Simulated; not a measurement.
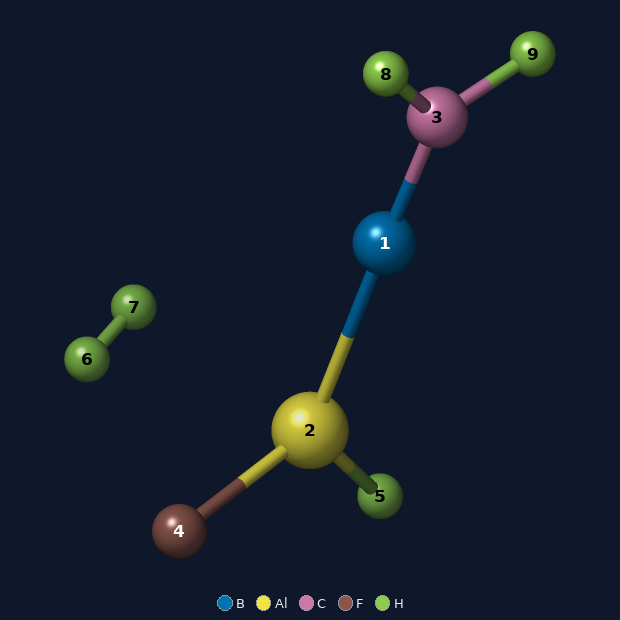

The computed structure is the end point of a PBE-D4/def2-SVP optimisation. No frequency run is at hand to confirm it as a minimum.

What is the geometry at B1?

Answer. B1 has 2 neighbours (Al2 at 2.08, C3 at 1.40 Å); the arrangement is linear.

Describe the coordination of atom 3.

Answer. C3 has 3 neighbours (B1 at 1.40, H8 at 1.11, H9 at 1.10 Å); the arrangement is trigonal planar.

What is the geometry at Al2?

Answer. Al2 has 3 neighbours (B1 at 2.08, F4 at 1.69, H5 at 1.59 Å); the arrangement is trigonal planar.

Cost: a run of the calculation behind this (9 atoms in its input) needed 65 s of wall time on 2 threads of Arm Neoverse V2. The host was shared with other jobs. The program was a development build.
